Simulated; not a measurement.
Run report: CdBr₂, band-structure calculation (part 1 of 2)

System: CdBr₂ (3 atoms in the cell).
Method: DFT, HSE06, plane waves, PAW, no spin polarisation (unnamed code).

The structure was built on a prototype by a generator. The geometry comes from this level: r2SCAN (a point of a series of strains). It belongs to a series of runs on one base structure; here: uniaxial_x strain -3.6%. Figures and captions count atoms from 1; the log counts them from 0 in places.

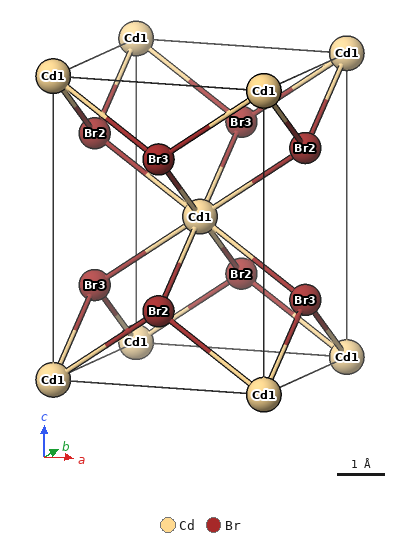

Fig. 1: The structure as given in the input (ball-and-stick view of the cell 2 times as large as that of the calculation, set on its symmetry axes, seen slightly off an axis; atoms are numbered from 1 in the order of the input). An atom can appear more than once, as a periodic image. Near neighbours in the periodic cell (some may lie outside the picture): Cd has 8 Br at 2.97 Å; Br has 4 Cd at 2.97 Å.

**Input file**
```yaml
crystal:
  lattice:
    - [0.0, 3.4704294216, 3.4704294216]
    - [3.3465350913, 0.0, 3.4704294216]
    - [3.3465350913, 3.4704294216, 0.0]
  atoms:
    - { symbol: Cd, position: [0.0, 0.0, 0.0] }
    - { symbol: Br, position: [0.25, 0.25, 0.25] }
    - { symbol: Br, position: [0.75, 0.75, 0.75] }
kpoints:
  mp_grid: { grid: [4, 4, 4] }
  band_path:
    path:
      - [0.0, 0.0, 0.0]
      - [0.5, 0.0, 0.5]
      - [0.625, 0.25, 0.625]
      - [0.375, 0.375, 0.75]
      - [0.5, 0.5, 0.5]
      - [0.5, 0.25, 0.75]
      - [0.0, 0.5, 0.5]
    npoints: 1
hamiltonian:
  xc: hse06
scf:
  occupations: { method: fixed }
  n_extra_bands: 4
output:
  forces: true
  stress: true
  eigenvalues: true
  write_density: true
  write_potential: true
  elf: true
  volumetric_format: npy
```

Run on 4 threads of Arm Neoverse N1, 54 GiB of memory available, shared host.

Launch command:
```bash
dft run input.yaml --threads 4 --pin off --max-ram 3686MiB --backend cpu --events-out ev --progress --plain --runs-dir out
```

**Output**
```
Warning: output.stress: scf.convergence.dr2_threshold = 1e-7 eV (the SCF's general default) is looser than the 3e-10 eV advised for a printed stress (1e-10 eV for each atom of the cell: 3). What an SCF threshold leaves in a stress goes as its square root, and in the free energy as the threshold itself, and one threshold admits the most on a small cell: of the crystals measured, under no hybrid functional and no lock of the moments, on runs that ended without the residual-converged pass, on stresses that held no estimate of that error, the worst erred by over 100 MPa in a component at 1e-7 eV an atom and by under 5 at 1e-10. Set scf.convergence.dr2_threshold to 3e-10 eV or tighter. The threshold is an SCF's pass mark: one that does not reach it within its budget of iterations ends unconverged, or closes short of it on a stop that the run arms, and scf.convergence.dr2_threshold's page says what that costs each kind of run
Warning: output.stress: scf.exx.energy_threshold = 1e-6 eV is looser than the 3e-8 eV advised for a stress under a hybrid functional (1e-8 eV for each atom of the cell: 3). Every SCF of the exchange loop can meet its threshold on dr2 while the loop round them stops early: no threshold on dr2 bounds what that leaves in the stress. Set scf.exx.energy_threshold to 3e-8 eV or tighter. The threshold is the loop's pass mark: a loop that does not reach it within its budget of cycles ends unconverged, and scf.exx.energy_threshold's page has the law
scf.n_extra_bands = 4 over 17 filled bands (N_el = 34.0): the run solves 21 bands
Engine: dft, aarch64-unknown-linux-gnu
Pseudopotentials: kind: paw
Pseudopotential: Cd, paw, valence charge 20, recommended cutoff 420 eV (normal), Cd.paw
Pseudopotential: Br, paw, valence charge 7, recommended cutoff 420 eV (normal), Br.paw
Functional definition: HSE06
  parameter a = 0.25
  parameter omega = 0.11/bohr
  exchange = pbe_x - a*pbe_x_sr(omega) + a*exact_x_sr(omega)
  correlation = pbe_c
davidson cushion auto → on  (no smearing: the cushion is to keep the highest requested band from converging to the state above it; pin scf.eigensolver.cushion to override)
Crystal: 3 atoms, lattice volume = 80.611 Å³
Basis set: ecut = 420 eV, 1559 PW (Γ), exchange–correlation on 72×72×72 points (8 copies of the dense FFT grid, shifted against one another)
Bands: 21, of which v1, the nominal top of the filled ones, is band 17 counted from 1 (16 counted from 0)
Symmetry: 16 space group operations
Space group: I4/mmm (ITA 139), of the structure as read, at distance tolerance 4.3e-5 Å
k-points: 13 of 64
Non-local potential: Cd, projectors of the file, l = 0: 3, l = 1: 2, l = 2: 2, l = 3: 1
Non-local potential: Br, projectors of the file, l = 0: 2, l = 1: 2, l = 2: 2
PAW form: soft (Blöchl's): semilocal exchange-correlation on the pseudo side does not see the compensation charge
PAW frozen core: Cd, regenerated for the run's functional, and the local potential with it (the file was generated under x = pbe(κ = 0.804, μ = 0.2195149727645171), c = pbe(β = 0.06672455060314922))
PAW frozen core: Br, regenerated for the run's functional, and the local potential with it (the file was generated under x = pbe(κ = 0.804, μ = 0.2195149727645171), c = pbe(β = 0.06672455060314922))
PAW one-centre angular grid: Cd, 590 points (default); XC on 64 Gauss nodes
PAW one-centre angular grid: Br, 110 points (default); XC on 64 Gauss nodes
Initial density: superposition of atomic densities (neutral atoms: chi_scale 0, normalization atom), corrected by the library's trained network
Initial wavefunctions: pseudopotential atomic-orbital guess
Functional: x = pbe(κ = 0.804, μ = 0.2195149727645171), c = pbe(β = 0.06672455060314922), warm-up for x = pbe(κ = 0.804, μ = 0.2195149727645171) + 0.25 (exact − pbe) at short range (hse, ω = 0.20786987370883472 Å⁻¹), c = pbe(β = 0.06672455060314922); HSE06 as pw.x's `hse` composes it (authors' and Libxc's form: `xc: wpbeh`)
SCF iter   1: F=—  HF=-13822.474603 eV  |F-HF|=—  |Δ(HF+E_count)|=         —  Δρ=8.99e-4  dr2=4.72e-4  ethr=1.77e-3  ⟨swp⟩=8.5  Hψ=1221  notcnv=0
preconditioner: auto → none  [insulator: Δε(μ)=0.171 eV  Ē_g=11.650 eV  n_scr=14 (ndim 8)  ℏωp=21.1 eV  f_vac=0.088]
SCF iter   2: F=—  HF=-13822.475748 eV  |F-HF|=—  |Δ(HF+E_count)|=   1.14e-3  Δρ=4.97e-4  dr2=1.22e-4  ethr=1.39e-6  ⟨swp⟩=5.7  Hψ=1062  notcnv=0  defer=1
SCF iter   3: F=—  HF=-13822.475900 eV  |F-HF|=—  |Δ(HF+E_count)|=   1.52e-4  Δρ=1.77e-4  dr2=2.36e-5  ethr=3.60e-7  ⟨swp⟩=3.8  Hψ=833  notcnv=0
iter 4 solved again at ethr=4.25e-9 eV; its pass at ethr=6.95e-8 eV (dr2=1.45e-6 eV) is discarded
SCF iter   4: F=-13822.475894 eV  HF=-13822.475895 eV  |F-HF|=5.30e-7  |Δ(HF+E_count)|=   4.73e-6  Δρ=4.72e-5  dr2=1.49e-6  ethr=4.25e-9  ⟨swp⟩=2.0  Hψ=1394  notcnv=0
SCF 1 stopped early in 4 iterations: F = -13822.475894 eV  dr2 = 1.49e-6
  greatest PAW one-centre occupation: 1.000 electrons in one spin orbital (limit 2), on the Cd atom at site 0 (counted from 0), in its partial waves of l = 0
Initial density: handed on by an earlier stage of this run
Initial wavefunctions: those handed on with the density
Functional: x = pbe(κ = 0.804, μ = 0.2195149727645171) + 0.25 (exact − pbe) at short range (hse, ω = 0.20786987370883472 Å⁻¹), c = pbe(β = 0.06672455060314922); HSE06 as pw.x's `hse` composes it (authors' and Libxc's form: `xc: wpbeh`)
Exchange kernel: α = 0.2500, screened, ω = 0.2079 Å⁻¹, Wigner–Seitz truncation, v(0) = 1042.9643 eV·Å³, q-mesh 4×4×4, nearest image of the exchange supercell L = 19.28 Å, pair-density grid 18×18×18, without the augmentation charges, whose exchange is taken in its separable form by FFT convolution over the k-point mesh (sized by the pseudopotential files, 27×27×27 at the most), smooth part of the exact exchange by density-matrix convolution
Frozen-core exchange: fock
SCF iter   1: F=—  HF=-13830.106476 eV  |F-HF|=—  |Δ(HF+E_count)|=         —  Δρ=6.30e-3  dr2=2.90e-2  ethr=4.39e-8  ⟨swp⟩=8.1  Hψ=1726  notcnv=0
preconditioner: auto → none  [insulator: Δε(μ)=1.288 eV  Ē_g=13.566 eV  n_scr=14 (ndim 8)  ℏωp=21.1 eV  f_vac=0.090]
SCF iter   2: F=—  HF=-13830.098014 eV  |F-HF|=—  |Δ(HF+E_count)|=   8.46e-3  Δρ=2.43e-3  dr2=4.39e-3  ethr=4.39e-8  ⟨swp⟩=5.5  Hψ=1214  notcnv=0  defer=1
SCF iter   3: F=—  HF=-13830.109981 eV  |F-HF|=—  |Δ(HF+E_count)|=   1.20e-2  Δρ=1.34e-3  dr2=1.42e-3  ethr=4.39e-8  ⟨swp⟩=5.2  Hψ=1201  notcnv=0
SCF iter   4: F=—  HF=-13830.109572 eV  |F-HF|=—  |Δ(HF+E_count)|=   4.09e-4  Δρ=1.48e-4  dr2=3.14e-5  ethr=4.39e-8  ⟨swp⟩=4.1  Hψ=1054  notcnv=0
SCF iter   5: F=-13830.109728 eV  HF=-13830.109733 eV  |F-HF|=5.50e-6  |Δ(HF+E_count)|=   1.61e-4  Δρ=9.11e-5  dr2=1.04e-5  ethr=2.83e-8  ⟨swp⟩=4.2  Hψ=920  notcnv=0
SCF 2 stopped early in 5 iterations: F = -13830.109728 eV  dr2 = 1.04e-5
  greatest PAW one-centre occupation: 1.001 electrons in one spin orbital (limit 2), on the Cd atom at site 0 (counted from 0), in its partial waves of l = 1
hybrid outer 1: dexx = +1.464e-2 eV, tail = 5.89e-5 eV
Exchange kernel: α = 0.2500, screened, ω = 0.2079 Å⁻¹, Wigner–Seitz truncation, v(0) = 1042.9643 eV·Å³, q-mesh 4×4×4, nearest image of the exchange supercell L = 19.28 Å, pair-density grid 18×18×18, without the augmentation charges, whose exchange is taken in its separable form by FFT convolution over the k-point mesh (sized by the pseudopotential files, 27×27×27 at the most), smooth part of the exact exchange by density-matrix convolution
Frozen-core exchange: fock
SCF iter   1: F=—  HF=-13830.110180 eV  |F-HF|=—  |Δ(HF+E_count)|=         —  Δρ=3.90e-5  dr2=4.51e-7  ethr=8.66e-7  ⟨swp⟩=3.0  Hψ=651  notcnv=0
preconditioner: auto → none  [insulator: Δε(μ)=1.287 eV  Ē_g=13.569 eV  n_scr=14 (ndim 8)  ℏωp=21.1 eV  f_vac=0.092]
SCF iter   2: F=—  HF=-13830.110181 eV  |F-HF|=—  |Δ(HF+E_count)|=   4.70e-7  Δρ=1.61e-5  dr2=1.19e-7  ethr=1.21e-9  ⟨swp⟩=4.1  Hψ=978  notcnv=0
SCF iter   3: F=—  HF=-13830.110181 eV  |F-HF|=—  |Δ(HF+E_count)|=   9.05e-9  Δρ=6.62e-6  dr2=6.28e-8  ethr=2.37e-10  ⟨swp⟩=3.0  Hψ=826  notcnv=0
SCF iter   4: F=—  HF=-13830.110181 eV  |F-HF|=—  |Δ(HF+E_count)|=   2.50e-7  Δρ=4.70e-6  dr2=3.03e-8  ethr=6.22e-11  ⟨swp⟩=4.4  Hψ=880  notcnv=0  defer=2
SCF iter   5: F=-13830.110181 eV  HF=-13830.110181 eV  |F-HF|=1.26e-10  |Δ(HF+E_count)|=   1.08e-8  Δρ=6.62e-7  dr2=9.18e-10  ethr=6.22e-11  ⟨swp⟩=3.0  Hψ=751  notcnv=0
SCF 3 converged in 5 iterations: F = -13830.110181 eV  dr2 = 9.18e-10
  Residual-converged pass: ⟨swp⟩=3.0  Hψ=697  notcnv=0  max |occ|·‖R‖ = 2.4e-6 eV (tolerance 2.4e-6 eV)  dr2=9.03e-10  dr2_onsite=1.36e-11  max |Δocc| = 0.0e0
```

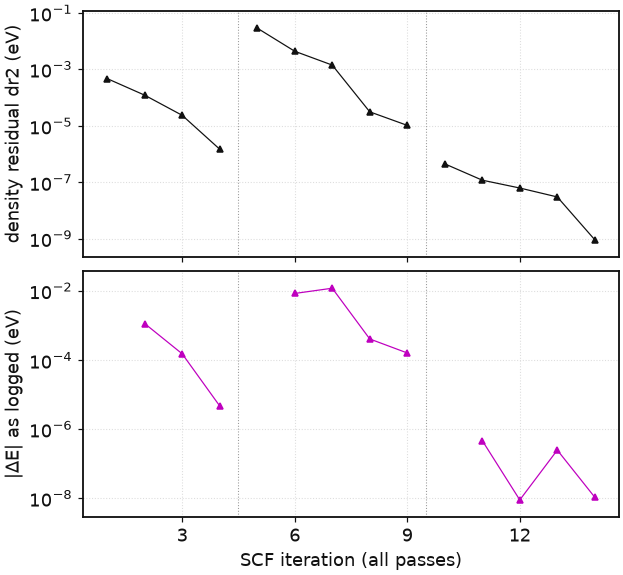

Fig. 2: Convergence of the self-consistent field: density residual dr2 and size of the energy change against the SCF iteration. The run starts with a semilocal functional; after that each stretch between dotted lines is one SCF of the hybrid functional between two exact rebuilds of the exchange operator by the outer loop. Early passes are stopped at a loose threshold. The passes take 4, 5 and 5 iterations.

```
hybrid outer 2: dexx = +5.207e-7 eV, tail = 2.81e-8 eV, Δε = 4.46e-3 eV (about 1.22e-4 eV left of the loop's levels)
NSCF: frozen V_eff on 7 k-points
hybrid SCF converged: 2 outer / 10 inner (+4 warm-up), last move |dexx| = 5.21e-7 eV, tail = 2.81e-8 eV
Stability not checked: this state was not tested for a lower state beside it, because the functional holds exact exchange (a hybrid, or Hartree-Fock), whose exchange loop this test does not read (fock_operator; see scf.lower_state_search)
Free energy (F): -13830.110181 eV
Frozen-core exchange: fock
Harris-Foulkes:  -13830.110181 eV  (|F-HF|=1.26e-10)
Internal energy: -13830.110181 eV  (E = F + TS)
E sigma→0 (E₀):  -13830.110181 eV
Fermi energy:    5.485468 eV
--- Per-component energies (eV) ---
  E_band       = -613.745662
  E_kinetic    = 772.261437
  E_local      = -4520.927913  (includes V_loc(G=0)·N_el)
  E_nonlocal   = 176.894427
  E_hartree    = 2016.108931
  E_xc         = -556.606486
  E_vxc        = -340.450203  (∫ρ·V_xc dr)
  E_exx        = -114.759639  (= α·E_x^exact, valence–valence)
  E_paw        = -8620.389257  (= ΣΔE_a)
  E_vpaw       = -504.222742  (= ΣTr[D̂ρ^β])
  E_aug_tail   = 0.000012  (compensation charges beyond the density's cutoff)
  E_ewald      = -2981.363252
  E_core_change = -1.328441  (= ΣΔE_core)
  E_smearing   = -0.000000  (= −TS)
  E_closure    = -0.000001  (closes the sum)
  Σ components = -13830.110181   (vs F -13830.110181, Δ=0.00e0)
--- Forces (eV/Å), atoms counted from 1 ---
  atom   1  Cd    -0.00000000    -0.00000000     0.00000000
  atom   2  Br     0.00000000    -0.00000000     0.00000000
  atom   3  Br    -0.00000000     0.00000000    -0.00000000
  max |Σ_I F_I| component: 7.89e-31 eV/Å
--- Stress (GPa, compression-positive) ---
        4.409184       0.000000      -0.000000
        0.000000       0.595131       0.000000
       -0.000000       0.000000       0.595131
  P = ⅓ Tr σ = 1.8665 GPa (18.665 kbar)
--- Band table (eV; the first three rows and the last of 13) ---
```

Time and hardware: the HSE06 single point behind this (3 atoms in its input) needed 46 s (wall time) on 4 threads of Arm Neoverse N1. The machine was shared, and the unnamed code was a development build.
